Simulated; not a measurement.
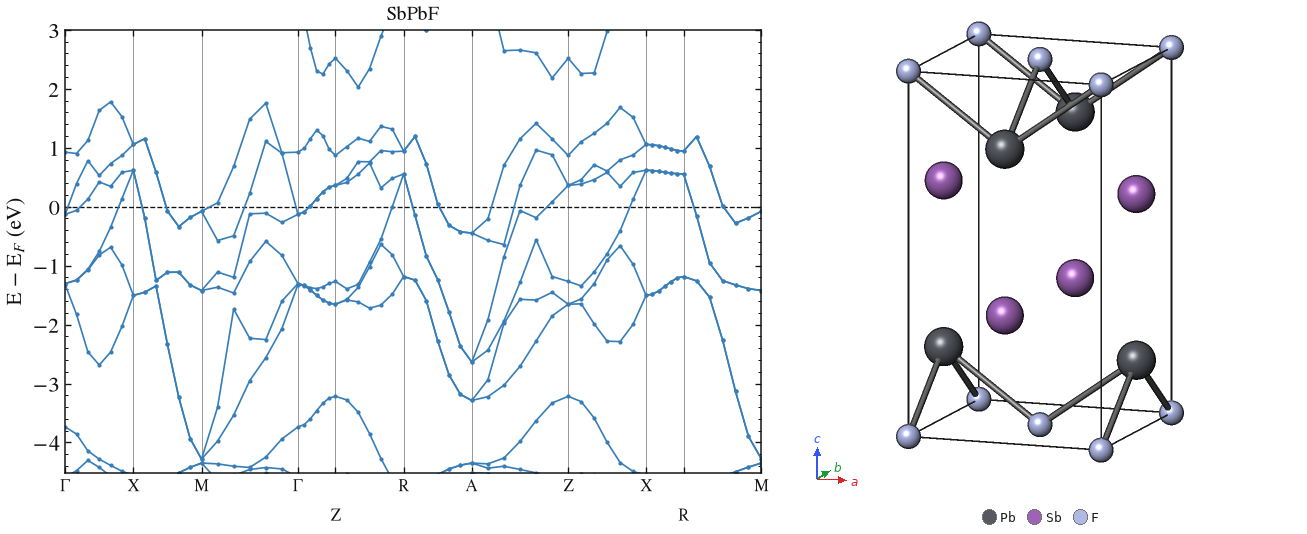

Band structure, beside the structure. Energies are counted from the Fermi level. The path runs straight from each named point to the next. The path has few k points, so lines between them are rough.

The input:

```
crystal:
  lattice:
    - [4.117692, 0.0, 0.0]
    - [0.0, 4.117692, 0.0]
    - [0.0, 0.0, 7.476861]
  atoms:
    - { symbol: Pb, position: [0.0, 0.5, 0.195] }
    - { symbol: Pb, position: [0.5, 0.0, 0.805] }
    - { symbol: Sb, position: [0.0, 0.5, 0.65] }
    - { symbol: Sb, position: [0.5, 0.0, 0.35] }
    - { symbol: F, position: [0.5, 0.5, 0.0] }
    - { symbol: F, position: [0.0, 0.0, 0.0] }
  symmetry: { tolerance: 0.0003 }
kpoints:
  mp_grid: { grid: [8, 8, 5], shift: [0, 0, 0] }
  band_path:
    path:
      - [0.0, 0.0, 0.0]
      - [0.0, 0.5, 0.0]
      - [0.5, 0.5, 0.0]
      - [0.0, 0.0, 0.0]
      - [0.0, 0.0, 0.5]
      - [0.0, 0.5, 0.5]
      - [0.5, 0.5, 0.5]
      - [0.0, 0.0, 0.5]
      - [0.0, 0.5, 0.0]
      - [0.0, 0.5, 0.5]
      - [0.5, 0.5, 0.0]
    npoints: 6
magnetization:
  spin_polarized: false
scf:
  occupations: { method: fermi_dirac }
  lower_state_search: "off"
  max_iter: 200
hamiltonian:
  pseudopotentials: { kind: paw }
  xc: r2scan
basis:
  ecutwfc: 500
  fft_grid_basis: typed
output:
  forces: true
  stress: true
  eigenvalues: true
  bader: true
  populations: true
  elf: true
  write_potential: true
  volumetric_format: npy
  dos:
    e_range: [-12, 8]
    de: 0.05
    projected: { site_lists: { F: [F], Pb: [Pb], Sb: [Sb] } }
checkpoint:
  read: saved_state
```

Metal, semiconductor or insulator?

Answer. A metal: bands cross the Fermi level along this path.

The structure was built from a prototype or by substitution, so it need not be a known phase. The atoms aren't at rest in this cell (largest force 1.6 eV/Å), so the relaxed material can differ. The cell is at 6 GPa in this functional. Spin-orbit coupling is left out, which matters for Pb.

Time and hardware: the run behind this (6 atoms in its input) took 60 s (wall time) on one thread (processor not recorded). The program was a development build.
